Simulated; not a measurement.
# Run report: Cd, single-point calculation

Cd (Im-3m, 1 atom in the cell), computed with DFT, PBE, all-electron PAW with datasets made for the crystal, scalar-relativistic, no spin polarisation.

Its volume is 0.40 times that of the source entry. It belongs to a series of runs on one base structure; here: volume scaled by 0.4, crystal datasets. Figures and captions count atoms from 1; the log counts them from 0 in places.

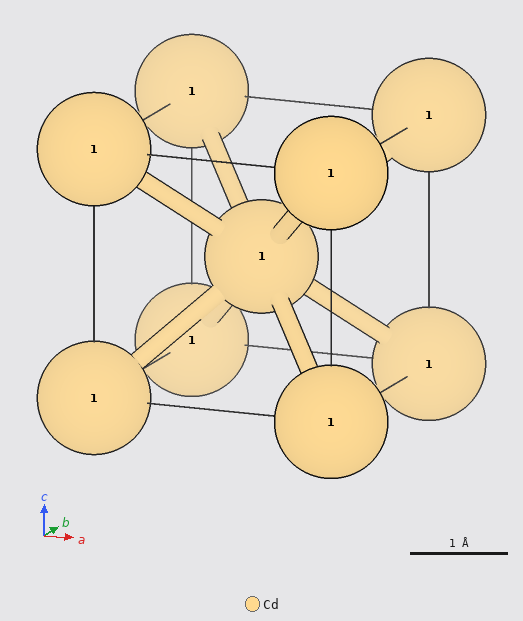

Figure 1. The structure as given in the input (ball-and-stick view of the cell 2 times as large as that of the calculation, set on its symmetry axes, seen slightly off an axis; atoms are numbered from 1 in the order of the input). An atom can appear more than once, as a periodic image. Near neighbours in the periodic cell (some may lie outside the picture): Cd has 8 Cd at 2.30 Å.

Input file:
```yaml
crystal:
  lattice:
    - [-1.3276898689, 1.3276898689, 1.3276898689]
    - [1.3276898689, -1.3276898689, 1.3276898689]
    - [1.3276898689, 1.3276898689, -1.3276898689]
  atoms:
    - { symbol: Cd, position: [0.0, 0.0, 0.0] }
kpoints:
  mp_grid: { grid: [17, 17, 17] }
scf:
  occupations: { method: fermi_dirac, width: 0.05 }
hamiltonian:
  xc: pbe
  pseudopotentials: { kind: all_electron, datasets: crystal }
output:
  forces: true
  stress: true
  eigenvalues: true
```

Run on 1 thread of Arm Neoverse V1, 112 GiB of memory available, shared host.

Run as:
```bash
dft run input.yaml --threads 1 --pin off --max-ram 2048MiB --backend cpu --events-out ev --progress --plain --runs-dir out
```

Output:
```
hamiltonian.pseudopotentials.datasets: crystal makes datasets for this crystal and solves the spheres of its atoms anew in each pass: cutoff 480.0 eV, the density's 1920.0 eV; recipe cf9c320322b7.33, for an error of 0.50 meV an atom under PBE, 0.5 meV for the cell; an energy difference from a run of another recipe may be off by several times the error for the cell, under r2SCAN by more, where some 0.1 meV an atom stays at smaller errors; Cd in spheres of 1.148 Å, 12 of its electrons in bands, 8 on its site; only band paths and densities of states list, in semicore columns, the levels of the semicore shells that are solved separately: 4s of Cd, 4p of Cd
Engine: dft, aarch64-unknown-linux-gnu
Pseudopotentials: kind: all_electron
Pseudopotential: Cd, paw, valence charge 20, recommended cutoff 480 eV (normal), crystal/all_electron/pbe/scalar/gaussian/Cd, Koelling and Harmon's equation, gaussian nucleus
Functional definition: PBE
  parameter kappa = 0.804
  parameter beta = 0.06672455060314922
  exchange = pbe_x(kappa = kappa, mu = beta*pi^2/3)
  correlation = pbe_c(beta = beta)
Crystal: 1 atoms, lattice volume = 9.362 Å³
Basis set: ecut = 480 eV, 225 PW (Γ), exchange–correlation on 36×36×36 points (8 copies of the dense FFT grid, shifted against one another)
Bands: 10, of which v1, the nominal top of the filled ones, is band 6 counted from 1 (5 counted from 0)
Symmetry: 48 space group operations
Space group: Im-3m (ITA 229), of the structure as read, at distance tolerance 2.1e-5 Å
k-points: 165 of 4913
Non-local potential: Cd, projectors of the file, l = 0: 1, l = 1: 1, l = 2: 2
PAW form: soft (Blöchl's): semilocal exchange-correlation on the pseudo side does not see the compensation charge
PAW one-centre angular grid: Cd, 590 points (default); XC on its mesh's 1809 points in the sphere
Initial density: superposition of atomic densities (neutral atoms: chi_scale 0, normalization atom)
Initial wavefunctions: pseudopotential atomic-orbital guess
Functional: x = pbe(κ = 0.804, μ = 0.2195149727645171), c = pbe(β = 0.06672455060314922)
iter 1 solved again at ethr=3.80e-3 eV; its pass at ethr=1.00e-1 eV (dr2=4.56e-1 eV) is discarded
SCF iter   1: F=—  HF=-152227.987387 eV  |F-HF|=—  |Δ(HF+E_count)|=         —  Δρ=8.49e-2  dr2=5.24e-1  ethr=3.80e-3  ⟨swp⟩=3.2  Hψ=10571  notcnv=0
preconditioner: auto → none  [metal: Δε(μ)=0.099 eV  Ē_g=25.161 eV  σ=0.050 eV  W_gap=0.41  n_scr=0 (ndim 8)  ℏωp=42.0 eV  f_vac=0.000  D(μ)=0.17/eV (n_scr^D=0)]
iter 2 solved again at ethr=2.36e-4 eV; its pass at ethr=3.80e-3 eV (dr2=2.83e-2 eV) is discarded
SCF iter   2: F=—  HF=-152227.753756 eV  |F-HF|=—  |Δ(HF+E_count)|=   2.34e-1  Δρ=2.12e-2  dr2=2.93e-2  ethr=2.36e-4  ⟨swp⟩=2.0  Hψ=6480  notcnv=0  defer=1
SCF iter   3: F=—  HF=-152227.714553 eV  |F-HF|=—  |Δ(HF+E_count)|=   3.92e-2  Δρ=7.83e-3  dr2=4.03e-3  ethr=2.36e-4  ⟨swp⟩=2.1  Hψ=3320  notcnv=0  defer=1
SCF iter   4: F=—  HF=-152227.712428 eV  |F-HF|=—  |Δ(HF+E_count)|=   2.13e-3  Δρ=2.63e-3  dr2=4.02e-4  ethr=3.36e-5  ⟨swp⟩=3.0  Hψ=5287  notcnv=0
SCF iter   5: F=—  HF=-152227.713136 eV  |F-HF|=—  |Δ(HF+E_count)|=   7.08e-4  Δρ=3.45e-4  dr2=6.20e-6  ethr=3.35e-6  ⟨swp⟩=2.0  Hψ=6527  notcnv=0
SCF iter   6: F=—  HF=-152227.713139 eV  |F-HF|=—  |Δ(HF+E_count)|=   3.23e-6  Δρ=1.22e-4  dr2=7.91e-7  ethr=5.17e-8  ⟨swp⟩=2.0  Hψ=2662  notcnv=0
SCF iter   7: F=-152227.713139 eV  HF=-152227.713139 eV  |F-HF|=2.91e-9  |Δ(HF+E_count)|=   1.26e-8  Δρ=1.09e-5  dr2=6.78e-9  ethr=6.60e-9  ⟨swp⟩=2.2  Hψ=2699  notcnv=0
SCF 1 converged in 7 iterations: F = -152227.713141 eV  dr2 = 6.78e-9
  Residual-converged pass: ⟨swp⟩=4.0  Hψ=4129  notcnv=0  max |occ|·‖R‖ = 3.7e-6 eV (tolerance 3.7e-6 eV)  dr2=7.18e-9  dr2_onsite=5.05e-9  max |Δocc| = 1.3e-9
  greatest PAW one-centre occupation: 0.920 electrons in one spin orbital (limit 2), on the Cd atom at site 0 (counted from 0), in its partial waves of l = 2
SCF converged after 7 iterations
Free energy (F): -152227.713141 eV
Harris-Foulkes:  -152227.713141 eV  (|F-HF|=2.91e-9)
Internal energy: -152227.711430 eV  (E = F + TS)
E sigma→0 (E₀):  -152227.712285 eV
Entropy (-TS):   -0.001710 eV (-1.710 meV/atom)
Past the cutoff: the bands carry plane waves up to 1.75 times it, of which those up to 1.5 times it add -0.000394 eV an atom, each by itself; the spheres take 0.000191 eV an atom off the energy for waves past 1.75 times it
By the cutoff:   a pressure is off by up to 0.010 GPa (1.2 times the spheres' own share and the shells' term, over an atom's volume, and 0.004 GPa: a bound that held against runs at twice the plane waves)
Past the cutoffs: a stress includes 0.0095 GPa for waves and charges beyond them, in addition to the slope of what the spheres take
In the spheres:  the bands' charges fall short by 2.0e-6 e at most (sound up to 1e-3), those of shells solved beside the bands by 3.7e-9 e (sound up to 5e-4)
Fermi energy:    45.404216 eV
--- Per-component energies (eV) ---
  E_band       = 362.041836
  E_kinetic    = 314.527044
  E_local      = -1143.343223  (includes V_loc(G=0)·N_el)
  E_nonlocal   = 72.997133
  E_hartree    = 852.593275
  E_xc         = -134.494132
  E_vxc        = -143.175074  (∫ρ·V_xc dr)
  E_paw        = -154322.923322  (= ΣΔE_a)
  E_vpaw       = -6524.058788  (= ΣTr[D̂ρ^β])
  E_ewald      = -3946.981348
  E_smearing   = -0.001710  (= −TS)
  E_closure    = 6079.913143  (closes the sum)
  Σ components = -152227.713141   (vs F -152227.713141, Δ=0.00e0)
  The terms above E_closure are by the made datasets' own strengths, without shells solved beside the bands.
--- Forces (eV/Å), atoms counted from 1 ---
  atom   1  Cd     0.00000000     0.00000000     0.00000000
  max |Σ_I F_I| component: 8.22e-31 eV/Å
--- Stress (GPa, compression-positive) ---
      457.565414      -0.000000      -0.000000
       -0.000000     457.565414      -0.000000
       -0.000000       0.000000     457.565414
  P = ⅓ Tr σ = 457.5654 GPa (4575.654 kbar)
  It holds what live shells' own plane waves past their cutoff add
--- Band table (eV; the first three rows and the last of 165) ---
  k-point 0: bands = ["24.5409", "27.8584", "27.8584", "27.8584", "30.8176", "30.8176", "57.1039", "57.1039"]
  k-point 1: bands = ["24.7286", "27.7911", "27.8667", "28.0022", "30.7352", "30.8222", "57.1550", "57.1722"]
  k-point 2: bands = ["25.2390", "27.6022", "27.9125", "28.4239", "30.5440", "30.8380", "57.1286", "57.2573"]
  k-point 164: bands = ["24.6175", "24.6462", "32.5195", "32.5195", "32.5858", "46.2110", "46.8682", "46.8682"]
```

Key numbers:

```csv
quantity,value
outcome,converged
space group (tolerance 0.01 Å),Im-3m (229)
electrons in bands (core shells apart),12
free energy,−152227.7131 eV
Fermi energy,45.404 eV
pressure,457.57 GPa
largest force (length of the vector),under 0.001 eV/Å
wall time,10 s
peak memory,0.44 GiB
```

Remarks:

The cell is under a pressure of 458 GPa at this level, so it is not at its equilibrium volume.
